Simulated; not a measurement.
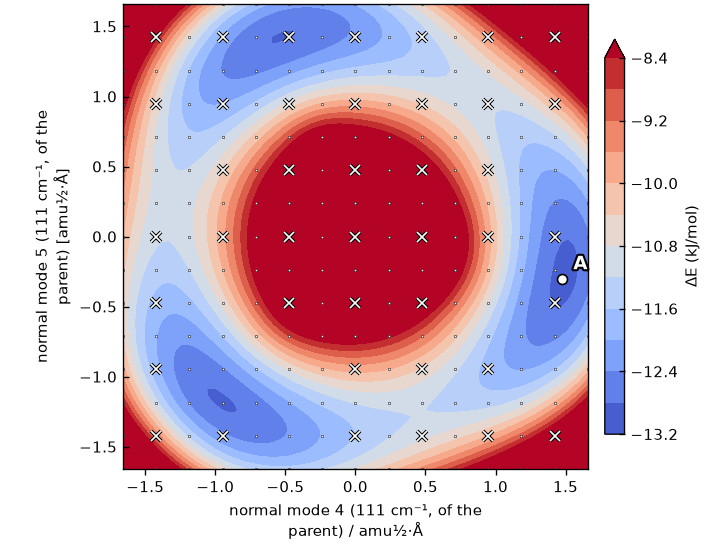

C3H9In, charge +1, spin multiplicity 2. 
- Coordinates scanned: (1) normal mode 4 (111 cm⁻¹, of the parent); (2) normal mode 5 (111 cm⁻¹, of the parent).
- Nothing is relaxed (straight displacements along the two mass-weighted modes).
- Grid: 15 × 15 points. At 41 points there is no value.
- Points are written as (first, second).
- Energies: kJ/mol, counted from the ion of charge +1 at the geometry of the relaxed parent of charge +0.
- Near the degeneracy a single determinant is a rough description.
- These are results of UKS SPW92 (LDA)/def2-SVP, not measurements.

The picture shows filled contours, crosses at grid points without a value, dots at the grid points, one colour for all values above the top of the scale, the point A. Between grid points the surface is interpolated.

Q: What is the easiest way out of the well at A, and how high is the barrier?

A: The easiest path leads from the well at about (1.47 amu½·Å, −0.30 amu½·Å) to the well at (−0.948 amu½·Å, −1.185 amu½·Å), about 0.076 kJ/mol higher. Its highest point lies about 1.7 kJ/mol above the bottom of the first well on the interpolated surface, at about (0.45 amu½·Å, −1.26 amu½·Å). This is the barrier on the constrained surface; relaxing the other coordinates would change it.

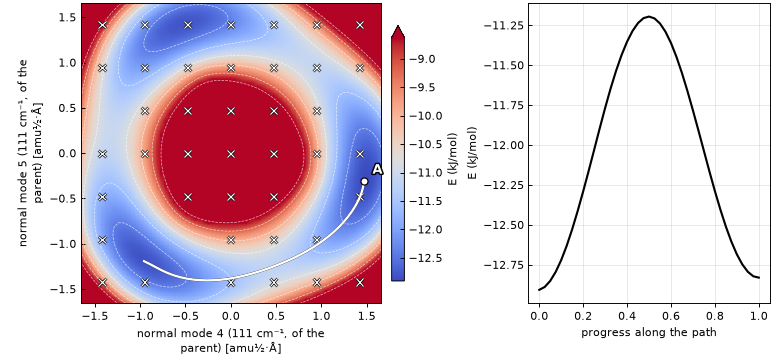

In the figure: a smooth colour map with a few white contour lines, crosses at grid points without a value, a line along the lowest path, one colour for all values above the top of the scale, the energy along the path at the right. Between grid points the surface is interpolated.

The run behind this (13 atoms in its input) took 14 min of wall time on one thread of AMD EPYC 9R14 (Zen 4). The command was `dft run input.yaml --threads 1 --pin off --max-ram 2560MiB --backend cpu --events-out ev --progress --plain --runs-dir out`. The host was shared with other jobs. The program was a development build.
